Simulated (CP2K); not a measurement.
# C2H3Cl2F (1,1-dichloro-1-fluoroethane): Pade/SZV-MOLOPT-SR-GTH (core potential)

What is the vertical ionisation energy of C2H3Cl2F (1,1-dichloro-1-fluoroethane) at Pade/SZV-MOLOPT-SR-GTH (core potential)? 

The results are computed with CP2K 2026.2.

## (1) The structure to begin with

C2H3Cl2F: 8 atoms, total charge 0, spin state singlet. SMILES: `CC(F)(Cl)Cl`. The shape is that of a PBE0-D4/def2-TZVP optimisation.

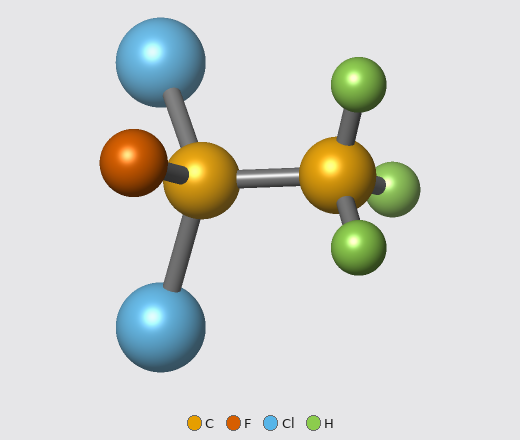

The structure, seen from a chosen angle (carbon amber, fluorine orange, chlorine blue, hydrogen green).

## (2) The energy at Pade/SZV-MOLOPT-SR-GTH (core potential)

Contents of run.inp:

```
&FORCE_EVAL
   METHOD QUICKSTEP
   &DFT
      BASIS_SET_FILE_NAME BASIS_MOLOPT
      POTENTIAL_FILE_NAME GTH_POTENTIALS
      &QS
         METHOD GPW
         EPS_DEFAULT 1.0E-10
      &END QS
      &MGRID
         CUTOFF 400
         REL_CUTOFF 50
         NGRIDS 4
      &END MGRID
      &POISSON
         PERIODIC NONE
         POISSON_SOLVER MULTIPOLE
      &END POISSON
      &SCF
         SCF_GUESS ATOMIC
         EPS_SCF 1.0E-06
         MAX_SCF 40
         &OT
            MINIMIZER DIIS
            PRECONDITIONER FULL_ALL
         &END OT
         &OUTER_SCF
            EPS_SCF 1.0E-06
            MAX_SCF 5
         &END OUTER_SCF
      &END SCF
      &XC
         &XC_FUNCTIONAL PADE
         &END XC_FUNCTIONAL
      &END XC
      &PRINT
         &MOMENTS
            PERIODIC F
            REFERENCE COM
            MAX_MOMENT 1
         &END MOMENTS
         &MO_CUBES
            NLUMO 3
            NHOMO -1
            WRITE_CUBE F
         &END MO_CUBES
         &HIRSHFELD OFF
         &END HIRSHFELD
      &END PRINT
   &END DFT
   &SUBSYS
      &CELL
         ABC 9.7 10.4 10.6
         PERIODIC NONE
      &END CELL
      &COORD
         C     -0.133500    -0.505900     0.646300
         C      0.199400     0.391300    -0.511300
         F      1.523600     0.643200    -0.537400
         Cl    -0.232400    -0.372700    -2.055900
         Cl    -0.641100     1.950200    -0.373000
         H      0.163400    -0.011800     1.572000
         H      0.414900    -1.442000     0.535900
         H     -1.202100    -0.709300     0.667600
      &END COORD
      &TOPOLOGY
         &CENTER_COORDINATES
         &END CENTER_COORDINATES
      &END TOPOLOGY
      &KIND C
         BASIS_SET SZV-MOLOPT-SR-GTH-q4
         POTENTIAL GTH-PADE-q4
      &END KIND
      &KIND F
         BASIS_SET SZV-MOLOPT-SR-GTH-q7
         POTENTIAL GTH-PADE-q7
      &END KIND
      &KIND Cl
         BASIS_SET SZV-MOLOPT-SR-GTH-q7
         POTENTIAL GTH-PADE-q7
      &END KIND
      &KIND H
         BASIS_SET SZV-MOLOPT-SR-GTH-q1
         POTENTIAL GTH-PADE-q1
      &END KIND
   &END SUBSYS
&END FORCE_EVAL

&GLOBAL
   PROJECT run
   RUN_TYPE ENERGY
   PRINT_LEVEL MEDIUM
&END GLOBAL
```

The run is started by

```sh
OMP_NUM_THREADS=1 cp2k.psmp -i run.inp > run.out 2>&1
```

The program printed:

```text
CP2K| version string:                                       CP2K version 2026.2
[...]
 GLOBAL| Method name                                                        CP2K
[...]
 GLOBAL| Run type                                                         ENERGY
[...]
 DFT| Spin restricted Kohn-Sham (RKS) calculation                            RKS
 DFT| Multiplicity                                                             1
[...]
 DFT| Charge                                                                   0
[...]
 FUNCTIONAL| PADE:
 QS| Method:                                                                 GPW
[...]
 QS| Density cutoff [a.u.]:                                                200.0
[...]
 QS| Relative density cutoff [a.u.]:                                        25.0
[...]
                             - Atoms:                                          8
[...]
                             - Spherical basis functions:                     23
[...]
 Number of electrons:                                                         32
[...]
     1 OT DIIS     0.15E+00    0.3     0.30044007       -65.5896610179 -6.56E+01
[...]
    32 OT DIIS     0.15E+00    0.4     0.00000077       -67.1459781602 -5.94E-12
  *** SCF run converged in    32 steps ***
[...]
  Overlap energy of the core charge distribution:               0.00000183451530
  Self energy of the core charge distribution:               -160.79135069512765
  Core Hamiltonian energy:                                     43.83253275865920
  Hartree energy:                                              64.66634576544584
  Exchange-correlation energy:                                -14.85350782372286
  Total energy:                                               -67.14597816023017
[...]
                     Mulliken Population Analysis
 #  Atom  Element  Kind  Atomic population                           Net charge
       1     C        1          4.338549                             -0.338549
       2     C        1          3.750052                              0.249948
       3     F        2          7.257260                             -0.257260
       4     Cl       3          7.065723                             -0.065723
       5     Cl       3          7.065613                             -0.065613
       6     H        4          0.840705                              0.159295
       7     H        4          0.840789                              0.159211
       8     H        4          0.841309                              0.158691
 # Total charge                             32.000000                  0.000000
[...]
  Dipole moment [Debye]
    X= -0.6752308E+00 Y= -0.1517278E+01 Z=  0.1932173E+01  Total=      2.5478149
[...]
 HOMO - LUMO gap [eV] :    7.113240
 ENERGY| Total FORCE_EVAL ( QS ) energy [hartree]            -67.145978160230172
[...]
```

It took 13 s on 1 thread of Arm Neoverse V1, shared host; peak memory 0.74 GiB.

## (3) The doublet cation, same level

Contents of job.inp:

```
&GLOBAL
  PROJECT_NAME job
  RUN_TYPE ENERGY
  PRINT_LEVEL MEDIUM
&END
&FORCE_EVAL
  METHOD QS
  &DFT
    BASIS_SET_FILE_NAME BASIS_MOLOPT
    POTENTIAL_FILE_NAME GTH_POTENTIALS
    CHARGE 1
    MULTIPLICITY 2
    UNRESTRICTED_KOHN_SHAM T
    ! Quickstep
    &QS
      METHOD GPW
      EPS_DEFAULT 1.0E-10
    &END
    ! plane-wave cutoff in Ry
    &MGRID
      CUTOFF 400
      REL_CUTOFF 50
      NGRIDS 4
    &END
    ! cluster boundary conditions
    &POISSON
      PERIODIC NONE
      POISSON_SOLVER MULTIPOLE
    &END
    &SCF
      SCF_GUESS ATOMIC
      EPS_SCF 1.0E-06
      MAX_SCF 50
      &OT
        MINIMIZER DIIS
        PRECONDITIONER FULL_ALL
      &END
      &OUTER_SCF
        EPS_SCF 1.0E-06
        MAX_SCF 5
      &END
    &END
    ! functional
    &XC
      &XC_FUNCTIONAL PADE
      &END
    &END
    ! extra output
    &PRINT
      &MOMENTS
        PERIODIC F
        REFERENCE COM
        MAX_MOMENT 1
      &END
      &MO_CUBES
        NLUMO 3
        NHOMO -1
        WRITE_CUBE F
      &END
      &HIRSHFELD OFF
      &END
    &END
  &END
  ! atoms, cell and kinds
  &SUBSYS
    ! vacuum box
    &CELL
      ABC 9.7 10.4 10.6
      PERIODIC NONE
    &END
    &COORD
      UNIT bohr
      C     -0.2522784    -0.9560124     1.2213300
      C      0.3768114     0.7394498    -0.9662170
      F      2.8791867     1.2154718    -1.0155388
      Cl    -0.4391724    -0.7043009    -3.8850879
      Cl    -1.2115034     3.6853439    -0.7048678
      H      0.3087812    -0.0222988     2.9706495
      H      0.7840474    -2.7249851     1.0127042
      H     -2.2716398    -1.3403827     1.2615812
    &END
    &TOPOLOGY
      &CENTER_COORDINATES
      &END
    &END
    &KIND C
      BASIS_SET SZV-MOLOPT-SR-GTH-q4
      POTENTIAL GTH-PADE-q4
    &END
    &KIND F
      BASIS_SET SZV-MOLOPT-SR-GTH-q7
      POTENTIAL GTH-PADE-q7
    &END
    &KIND Cl
      BASIS_SET SZV-MOLOPT-SR-GTH-q7
      POTENTIAL GTH-PADE-q7
    &END
    &KIND H
      BASIS_SET SZV-MOLOPT-SR-GTH-q1
      POTENTIAL GTH-PADE-q1
    &END
  &END
&END
```

The run is started by

```sh
OMP_NUM_THREADS=1 cp2k.psmp job.inp > job.out
```

The program printed (excerpt; [...] marks lines left out):

```text
CP2K| version string:                                       CP2K version 2026.2
[...]
 GLOBAL| Method name                                                        CP2K
[...]
 GLOBAL| Run type                                                         ENERGY
[...]
 DFT| Spin unrestricted (spin-polarized) Kohn-Sham calculation               UKS
 DFT| Multiplicity                                                             2
[...]
 DFT| Charge                                                                   1
[...]
 FUNCTIONAL| PADE:
 QS| Method:                                                                 GPW
[...]
 QS| Density cutoff [a.u.]:                                                200.0
[...]
 QS| Relative density cutoff [a.u.]:                                        25.0
[...]
                             - Atoms:                                          8
[...]
                             - Spherical basis functions:                     23
[...]
 Number of electrons:                                                         16
[...]
     1 OT DIIS     0.15E+00    0.6     0.14128642       -65.3286319818 -6.53E+01
[...]
    12 OT DIIS     0.15E+00    0.8     0.00000084       -66.7419070517 -6.21E-10
  *** SCF run converged in    12 steps ***
[...]
  Overlap energy of the core charge distribution:               0.00000183451479
  Self energy of the core charge distribution:               -160.79135069512765
  Core Hamiltonian energy:                                     42.53942951680777
  Hartree energy:                                              65.83038400371237
  Exchange-correlation energy:                                -14.32037171163657
  Total energy:                                               -66.74190705172929
[...]
                     Mulliken Population Analysis
 #  Atom  Element  Kind  Atomic population (alpha,beta) Net charge  Spin moment
       1     C        1         2.184893     2.145491    -0.330384     0.039401
       2     C        1         1.851926     1.880894     0.267181    -0.028968
       3     F        2         3.601519     3.585747    -0.187266     0.015772
       4     Cl       3         3.578451     3.105956     0.315593     0.472495
[...]
  Dipole moment [Debye]
    X= -0.1730707E+01 Y= -0.1441561E+01 Z=  0.1567739E+01  Total=      2.7443124
[...]
 HOMO - LUMO gap [eV] :    0.016349
 ENERGY| Total FORCE_EVAL ( QS ) energy [hartree]            -66.741907051729285
[...]
```

Wall time 53 s (1 thread of Arm Neoverse V1, shared host); peak memory 0.81 GiB.

## (4) Outcome

At Pade/SZV-MOLOPT-SR-GTH (core potential):

| quantity | value |
| --- | --- |
| singlet C2H3Cl2F: total energy | -67.14598 Eh |
| singlet C2H3Cl2F: dipole moment | 2.55 D |
| singlet C2H3Cl2F: HOMO energy | -6.89 eV |
| singlet C2H3Cl2F: LUMO energy | 0.22 eV |
| singlet C2H3Cl2F: HOMO–LUMO gap | 7.11 eV |
| doublet cation: total energy | -66.74191 Eh |
| doublet cation: HOMO energy (highest over α and β) | -14.98 eV |
| doublet cation: LUMO energy (lowest over α and β) | -14.96 eV |
| doublet cation: ⟨S²⟩ | 0.750 |
| vertical ionisation energy (to the doublet cation) | 10.995 eV |

What this shows: The vertical ionisation energy comes to 11.00 eV (254 kcal/mol). −ε(HOMO) before ionisation, 6.89 eV, is 4.10 eV below this ionisation energy. In a minimal basis such a difference can be off by several eV, whatever the method. Mulliken charges (singlet C2H3Cl2F) run from -0.34 on C1 to +0.25 on C2.
